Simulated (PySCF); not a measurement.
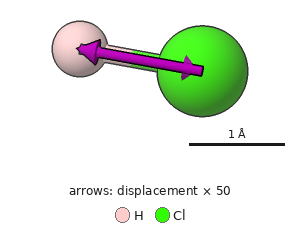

A relaxation of HCl. The starting structure is drawn; purple arrows show the displacements, magnified 50 times. The two geometries are superimposed by the best rigid fit.

Style: ball-and-stick. Shown from a free direction.

These are results of RKS PBE0-D4/def2-TZVP, density fitting in PySCF 2.14.0, not measurements. 

> What happened in the run?

Over 4 geometry steps the energy falls by 4.35 kJ/mol. The largest moves after the best rigid fit, 0.028 Å, are those of H and Cl atoms. By element the largest moves are Cl 0.028 Å, H 0.028 Å. Some distances before and after: Cl–H 1.334 → 1.279 Å. The run took 2.8 s on 4 threads of Arm Neoverse V1, on a shared host.
